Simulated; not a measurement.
# GaH3 (SMILES [GaH3]) at r2SCAN/STO-3G

Aim: the energy change on altering one bond length of GaH3 at r2SCAN/STO-3G, from 2 runs. 

The results are computed with an electronic-structure code.

79 further runs of the same task are left out: 55 that didn't finish, 24 set aside as unsound or not needed.

## 1. Starting point

The species is GaH3 (4 atoms), meant as a singlet with charge 0. As SMILES, `[GaH3]`. Geometry: relaxed at PBE0-D4/def2-TZVP.

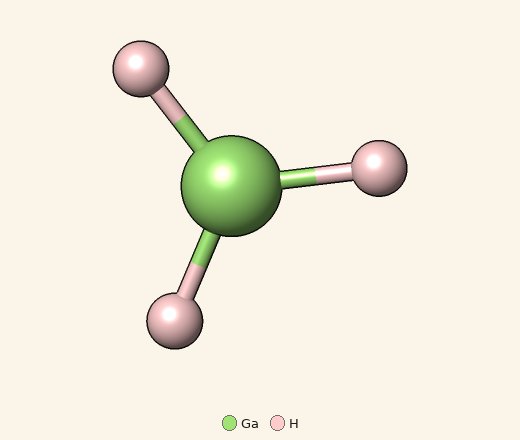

The structure, seen from a chosen angle (gallium green, hydrogen pink).

## 2. The energy at r2SCAN/STO-3G

in.yaml

```yaml
crystal:
  periodic: [false, false, false]
  atoms:
    - {symbol: Ga, position_ang: [0.013400, -0.014900, -0.004600]}
    - {symbol: H, position_ang: [1.252400, 0.343800, 0.887700]}
    - {symbol: H, position_ang: [-0.552100, -1.477800, -0.009700]}
    - {symbol: H, position_ang: [-0.658400, 1.088700, -0.893700]}
basis:
  gaussian: {orbitals: STO-3G}
magnetization: {spin_polarized: false, initial_magnetization: 0}
hamiltonian: {xc: r2scan}
accuracy: high
```

Started as:

```bash
$ dft run in.yaml --threads 1 --pin off --max-ram 2610MiB --events-out events.jsonl --progress --plain --runs-dir runs
```

Output:

```text
Warning: RAYON_NUM_THREADS=1 ignored (pool sized by the plan → 1); use --threads N
Functional definition: r2SCAN
  name "r2SCAN"
  parameter k0 = 0.174
  parameter k1 = 0.065
  parameter a1 = 4.9479
  exchange = r2scan_x(k0 = k0, k1 = k1, a1 = a1)
  correlation = r2scan_c
262 factors; integrals over basis functions are off by at most 1.1e-8 eV
mean field evaluation 1: about -51242.6217 eV, gradient 3.2e2 eV
mean field evaluation 2: about -51764.7825 eV, gradient 7.1e1 eV
mean field evaluation 4: about -51191.0183 eV, gradient 2.1e2 eV
mean field evaluation 8: about -51809.8247 eV, gradient 1.6e1 eV
mean field evaluation 16: about -51811.6033 eV, gradient 9.2e-1 eV
mean field evaluation 32: about -51811.6063 eV, gradient 3.6e-3 eV
mean field evaluation 64: about -51811.6063 eV, gradient 9.3e-3 eV
mean field evaluation 96: about -51810.5544 eV, gradient 7.4e0 eV
mean field evaluation 128: about -51811.6062 eV, gradient 3.3e-3 eV
mean field evaluation 160: about -51811.6062 eV, gradient 4.2e-2 eV
mean field evaluation 192: about -51811.5402 eV, gradient 3.0e0 eV
mean field -51811.60626182 eV, -1904.0414109538 hartree, gradient 4.7e-8 eV, S^2 0.000000; 12 other end points of the search recorded, 0 dependent functions left out
reference -51811.60626220 eV, -1904.0414109677 hartree; 17, 17 occupied and 4, 4 virtual orbitals, 262 factors
Total energy: -51811.60626220 eV, -1904.0414109677 hartree
```

Wall time 23 s (1 thread of Arm Neoverse V1, shared host); peak memory 0.12 GiB.

## 3. The distorted shape

run.yaml

```yaml
crystal:
  periodic: [false, false, false]
  atoms:
    - symbol: Ga
      position_ang: [-0.296316, -0.104565, -0.227651]
    - symbol: H
      position_ang: [1.252400, 0.343800, 0.887700]
    - symbol: H
      position_ang: [-0.861816, -1.567465, -0.232751]
    - symbol: H
      position_ang: [-0.968116, 0.999035, -1.116751]
basis:
  gaussian:
    orbitals: STO-3G
hamiltonian:
  xc: r2scan
accuracy: high
```

Started as:

```bash
$ dft run run.yaml --threads 1 --pin off --max-ram 2610MiB --events-out events.jsonl --progress --plain --runs-dir runs
```

Output:

```text
Warning: RAYON_NUM_THREADS=1 ignored (pool sized by the plan → 1); use --threads N
Functional definition: r2SCAN
  name "r2SCAN"
  parameter k0 = 0.174
  parameter k1 = 0.065
  parameter a1 = 4.9479
  exchange = r2scan_x(k0 = k0, k1 = k1, a1 = a1)
  correlation = r2scan_c
259 factors; integrals over basis functions are off by at most 3.8e-8 eV
mean field evaluation 1: about -51217.3956 eV, gradient 2.7e2 eV
mean field evaluation 2: about -51760.4356 eV, gradient 6.6e1 eV
mean field evaluation 4: about -51247.0407 eV, gradient 3.1e2 eV
mean field evaluation 8: about -51789.9106 eV, gradient 5.4e1 eV
mean field evaluation 16: about -51810.1879 eV, gradient 5.0e0 eV
mean field evaluation 32: about -51810.2335 eV, gradient 1.5e-8 eV
mean field evaluation 64: about -51809.0203 eV, gradient 8.2e0 eV
mean field -51810.23352453 eV, -1903.9909637889 hartree, gradient 1.5e-8 eV, S^2 0.000000; 6 other end points of the search recorded, 0 dependent functions left out
reference -51810.23352492 eV, -1903.9909638032 hartree; 17, 17 occupied and 4, 4 virtual orbitals, 259 factors
Total energy: -51810.23352492 eV, -1903.9909638032 hartree
```

Wall time 4.2 s (1 thread of Arm Neoverse V1, shared host); peak memory 0.12 GiB.

## 4. What came out

Level: r2SCAN/STO-3G.

| quantity | value |
| --- | --- |
| first shape: total energy | -1904.04141 Eh |
| distorted shape: total energy | -1903.99096 Eh |
| energy change with the Ga1–H2 bond stretched from 1.568 to 1.961 Å | 1.373 eV |

What this shows: With the Ga1–H2 bond stretched from 1.568 to 1.961 Å the energy rises by 1.37 eV (32 kcal/mol). The first shape isn't relaxed at this level, so the change isn't measured from a minimum. The minimal basis adds a large error of its own.
